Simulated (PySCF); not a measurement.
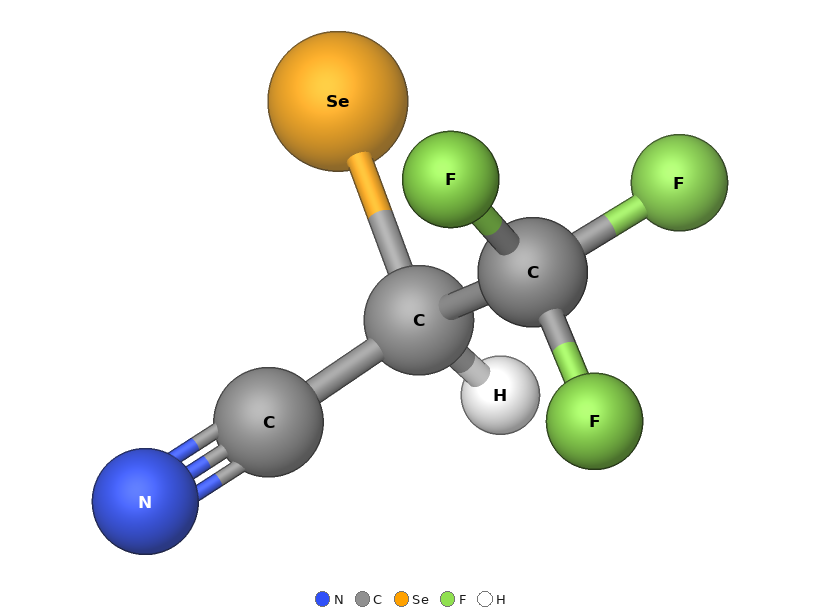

Charge −1, singlet. Computed geometry: GFN2-xTB optimisation. No frequency run is at hand to confirm it as a minimum. Method: CAM-B3LYP/def2-SVPD, gas phase (PySCF 2.14.0).

Question: Estimate the mean static polarisability.

Answer: 86.4 bohr³.

Question: What is the HOMO energy (Kohn–Sham orbital)?

Answer: −2.41 eV.

The geometry is semi-empirical. Around Se such bond lengths and angles can be off by a tenth of an ångström or more and by several degrees, and values that hang on the shape move with them.

The TDDFT CAM-B3LYP/def2-SVPD run behind this (9 atoms in its input) needed 31 s of wall time on one thread (processor not recorded).
